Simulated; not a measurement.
This input was run:

```
crystal:
  lattice:
    - [5.817263, 0.0, 0.0]
    - [-2.908632, 5.037903, 0.0]
    - [-2.908632, 1.679301, 6.923945]
  atoms:
    - { symbol: Rb, position: [0.80169, 0.19831, 0.40497] }
    - { symbol: Rb, position: [0.19831, 0.80169, 0.59503] }
    - { symbol: Cd, position: [0.0, 0.0, 0.0] }
    - { symbol: Se, position: [0.63057, 0.36943, 0.89161] }
    - { symbol: Se, position: [0.36943, 0.63057, 0.10839] }
    - { symbol: O, position: [0.74897, 0.25103, 0.78901] }
    - { symbol: O, position: [0.74897, 0.70893, 0.78901] }
    - { symbol: O, position: [0.29107, 0.25103, 0.78901] }
    - { symbol: O, position: [0.25103, 0.74897, 0.21099] }
    - { symbol: O, position: [0.70893, 0.74897, 0.21099] }
    - { symbol: O, position: [0.25103, 0.29107, 0.21099] }
  symmetry: { tolerance: 0.0003 }
kpoints:
  mp_grid: { grid: [5, 5, 4], shift: [0, 0, 0] }
magnetization:
  spin_polarized: false
scf:
  occupations: { method: fermi_dirac }
  lower_state_search: "off"
  max_iter: 200
hamiltonian:
  pseudopotentials: { kind: paw }
  xc: r2scan
basis:
  ecutwfc: 500
  fft_grid_basis: typed
output:
  forces: true
  stress: true
  eigenvalues: true
  bader: true
  populations: true
  elf: true
  write_potential: true
  volumetric_format: npy
  dos:
    e_range: [-12, 8]
    de: 0.05
    projected: { site_lists: { Cd: [Cd], O: [O], Rb: [Rb], Se: [Se] } }
checkpoint:
  read: saved_state
```

What does the calculation give for the electronic structure?

There is a gap; over the k points computed it is 4.35 eV. By projected weight, the top eV of the valence band is O (85 %); the bottom eV of the conduction band is O (35 %), Se (35 %) and Cd (25 %). The upper group of valence states starts about 2.8 eV under the valence-band top (which lies at −2.3 eV on this axis), with a gap beneath it; it holds about 24 electrons a cell.

The structure was built from a prototype or by substitution, so it need not be a known phase. The atoms aren't at rest in this cell (largest force 0.5 eV/Å), so the relaxed material can differ.

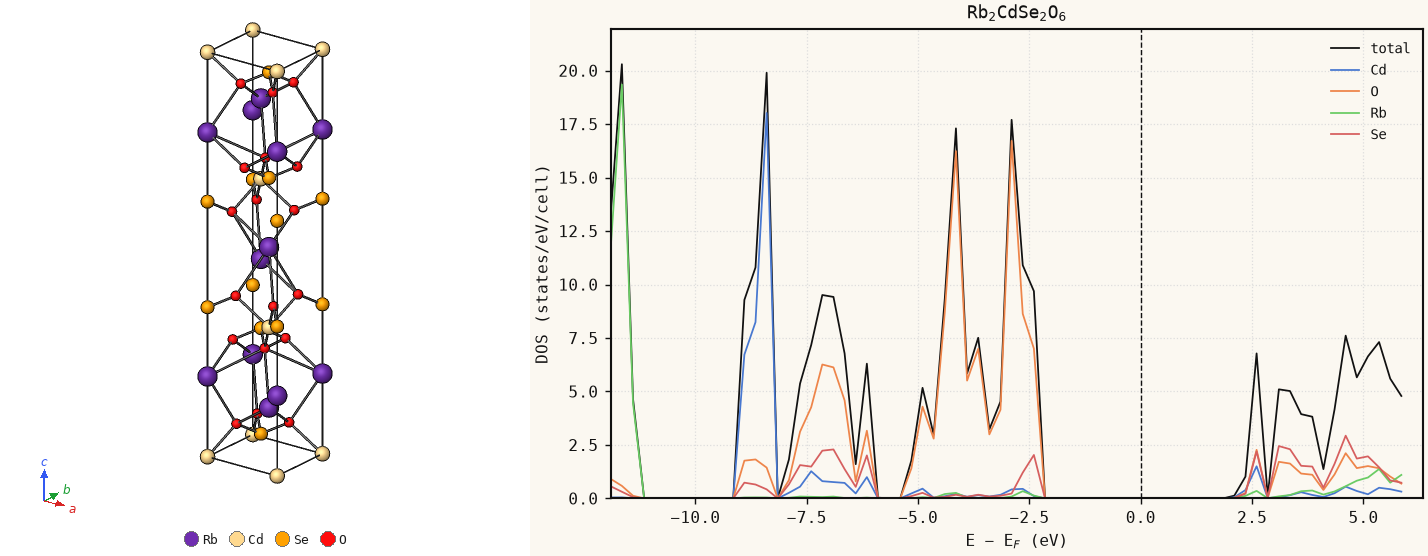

Density of states, beside the structure. Energies are counted from the Fermi level. The partial curves are projected on Löwdin-orthogonalised atomic shells.

Run time: the run behind this (11 atoms in its input) needed 2.5 min on one thread (processor not recorded). The program was a development build.
